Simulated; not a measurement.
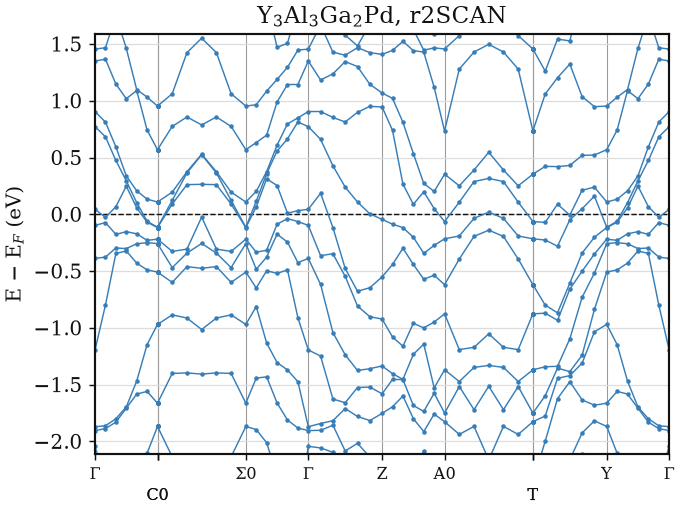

Band structure. Energies are counted from the Fermi level. The path runs straight from each named point to the next. The path has few k points, so lines between them are rough.

Structure: Y₃Al₃Ga₂Pd, space group Amm2 (No. 38), 9 atoms in the cell, a structure borrowed from another compound.

Computed with an electronic-structure code: DFT with r2SCAN, PAW plane waves, no spin polarisation, 5×5×8 k mesh.

> Does this material conduct, going by its bands?

A metal: bands cross the Fermi level along this path.

> By band count a gap could open at this filling. What closes it?

The last band that the electron count would fill rises to 0.31 eV above the Fermi level between Σ0 and Γ, leaving holes there, and the next band dips to 0.34 eV below it between Z and A0, holding electrons: an overlap of 0.66 eV.

> Which levels at Y lie nearest to the Fermi level?

At Y the nearest levels lie 0.12 eV below and 0.11 eV above the Fermi level.

The structure was built from a prototype or by substitution, so it need not be a known phase. The atoms aren't at rest in this cell (largest force 2.5 eV/Å), so the relaxed material can differ.

Timing: the run behind this (9 atoms in its input) took 2.9 min on one thread (processor not recorded). The program was a development build.
